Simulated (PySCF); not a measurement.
# NMR shielding calculation, with input and output: C3H5F2NO

C3H5F2NO, SMILES NC(=O)CC(F)F, computed with GIAO PBE0/pcSseg-1 NMR shielding, non-relativistic, gas phase (PySCF 2.14.0).

The geometry comes from this level: GFN2-xTB, NEB image 0 of 0 to 8. It belongs to a series of runs on one base structure; here: NEB image 0 of 0 to 8. Figures and captions count atoms from 1; the log counts them from 0 in places.

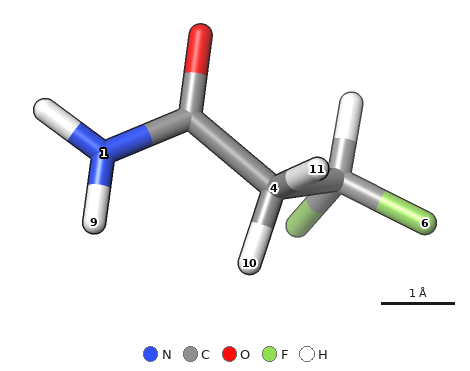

**Figure 1.** The structure as given in the input (stick view, seen at a tilt; atoms are numbered from 1 in the order of the input). Bond lengths as drawn: C–C 1.52 to 1.53 Å, C–F 1.36 Å, C–H 1.09 to 1.10 Å, C–N 1.35 Å, C–O 1.21 Å and H–N 1.00 to 1.01 Å.

Input:
```
{"job": {"kind": "nmr", "xc": "PBE0", "basis": "pcSseg-1", "pop": false}, "charge": 0, "multiplicity": 1}
N      1.972500    -0.353500     0.188100
C      0.863000     0.398700     0.331600
O      0.774900     1.297000     1.133800
C     -0.275800     0.044500    -0.624100
C     -1.594700     0.071500     0.132400
F     -2.645000     0.083000    -0.724800
F     -1.736100    -1.053400     0.875700
H      2.754800    -0.171700     0.795800
H      2.029600    -1.127200    -0.449000
H     -0.139500    -0.935600    -1.081300
H     -0.322700     0.805800    -1.405300
H     -1.680000     0.940200     0.801200
```

The first line tells a small driver script what to run in PySCF; the rest is the geometry in Å.

Hardware: 1 CPU thread, shared host.

Launched with:
```bash
OMP_NUM_THREADS=1 python <driver script> task.json out
```

Output:
```
coarse grid: 10680 points
cycle   1  E = -446.2505236514  dE =  1.137e+00  |g| = 1.031e+00  |ddm| = 2.978e+00
cycle   2  E = -445.7353504252  dE =  5.152e-01  |g| = 1.948e+00  |ddm| = 2.404e+00
cycle   3  E = -446.4287469470  dE = -6.934e-01  |g| = 2.938e-01  |ddm| = 1.871e+00
cycle   4  E = -446.4440882223  dE = -1.534e-02  |g| = 8.717e-02  |ddm| = 2.353e-01
cycle   5  E = -446.4452772741  dE = -1.189e-03  |g| = 2.285e-02  |ddm| = 6.191e-02
cycle   6  E = -446.4453902340  dE = -1.130e-04  |g| = 4.927e-03  |ddm| = 2.012e-02
cycle   7  E = -446.4453951483  dE = -4.914e-06  |g| = 1.110e-03  |ddm| = 3.927e-03
final grid: 105896 points
cycle   8  E = -446.5078520765  dE = -2.458e-05  |g| = 1.288e-02  |ddm| = 2.013e-02
cycle   9  E = -446.5077693687  dE =  8.271e-05  |g| = 2.482e-02  |ddm| = 2.505e-02
cycle  10  E = -446.5078825919  dE = -1.132e-04  |g| = 1.855e-03  |ddm| = 1.761e-02
cycle  11  E = -446.5078832608  dE = -6.689e-07  |g| = 3.116e-04  |ddm| = 1.429e-03
cycle  12  E = -446.5078832717  dE = -1.092e-08  |g| = 1.408e-04  |ddm| = 2.662e-04
cycle  13  E = -446.5078832747  dE = -2.970e-09  |g| = 2.021e-05  |ddm| = 8.837e-05
cycle  14  E = -446.5078832748  dE = -7.253e-11  |g| = 8.332e-06  |ddm| = 1.890e-05
```

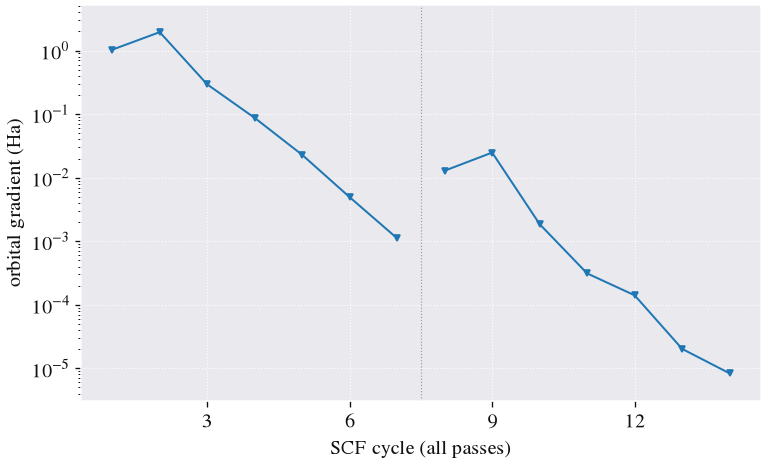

**Figure 2.** Convergence of the self-consistent field: orbital gradient against the SCF cycle. The dotted line marks the change from a coarse to the final integration grid. The first 7 cycles use a coarse grid, the final grid takes over at cycle 8, and the field converges after 14 cycles in all.

```
converged SCF energy = -446.5078832748

GIAO shielding tensors (ppm)
atom      isotropic    diamagn.    paramagn.     s11        s22        s33       span
  0 N      147.379     322.647    -175.268     51.584    146.595    243.957    192.373
  1 C       19.169     246.449    -227.281    -74.032     33.944     97.593    171.626
  2 O      -76.273     401.355    -477.629   -374.016   -199.503    344.699    718.715
  3 C      142.184     252.317    -110.134    126.547    136.971    163.034     36.487
  4 C       63.764     239.617    -175.853     48.224     62.607     80.462     32.238
  5 F      312.874     470.044    -157.169    198.396    331.765    408.462    210.066
  6 F      304.162     473.441    -169.279    216.263    330.767    365.456    149.193
  7 H       27.065      30.017      -2.952     22.497     23.189     35.508     13.010
  8 H       26.772      32.425      -5.653     22.296     25.747     32.273      9.977
  9 H       29.439      31.893      -2.454     26.357     30.300     31.660      5.303
 10 H       29.038      29.716      -0.679     25.810     28.421     32.883      7.073
 11 H       25.009      27.984      -2.975     22.670     24.845     27.512      4.842
```

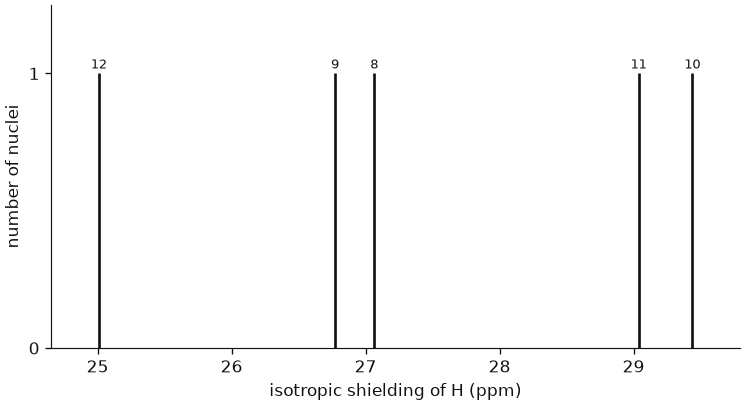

**Figure 3.** Isotropic shieldings of the hydrogen nuclei in this fixed geometry, labelled by atom number; shielding grows to the right, so chemical shift grows to the left. The least shielded is H12 (25.0 ppm), the most shielded H10 (29.4 ppm).

Key numbers:

- outcome: converged
- total energy: −446.507883 hartree
- HOMO: −7.85 eV
- LUMO: 0.40 eV
- dipole moment: 4.00 D
- isotropic shielding, N: 147.4 ppm
- isotropic shielding, C: 19.2 to 142.2 ppm
- isotropic shielding, O: −76.3 ppm
- isotropic shielding, F: 304.2 to 312.9 ppm
- isotropic shielding, H: 25.0 to 29.4 ppm
- wall time: 30 s
- peak memory: 0.7 GiB

Hardware used: one thread of Intel Xeon at 2.5 GHz. The machine was shared with other jobs.
